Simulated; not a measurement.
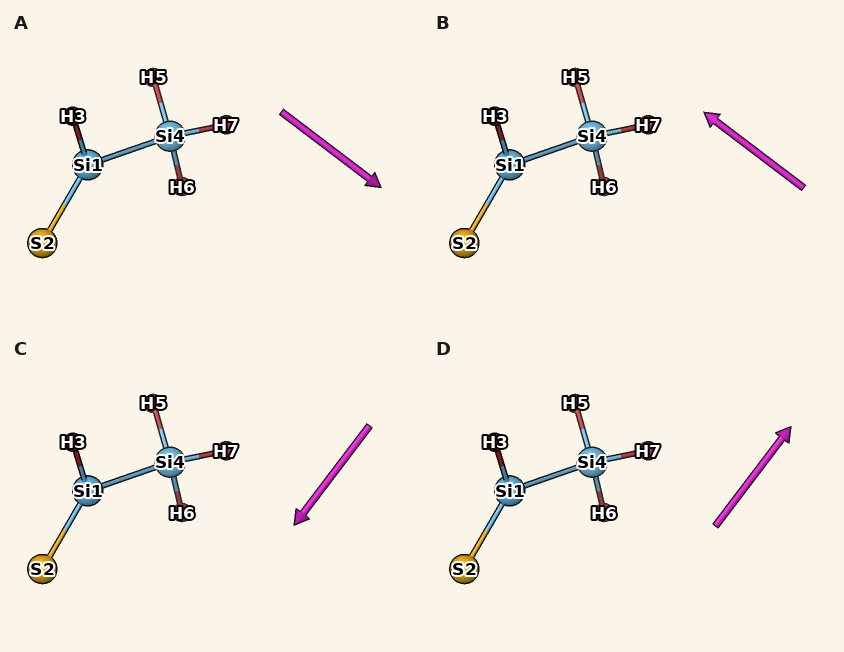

The same molecule four times, each with an arrow. Computed geometry: PBE0-D4/def2-TZVP optimisation. Method: RKS PBE0-D4/def2-TZVP.

Question: Which arrow points along the dipole moment, from the negative to the positive end?

Answer: D. The dipole moment is 2.99 D; it points from the side of S2 to the side of H5, H7 (the outermost atoms at the two ends).

Time and hardware: the PBE0-D4/def2-TZVP vibrational analysis behind this (7 atoms in its input) took 49 s (wall time) on 4 threads of Intel Xeon at 2.7 GHz. The host was shared, so the time is rough. The program was a development build.
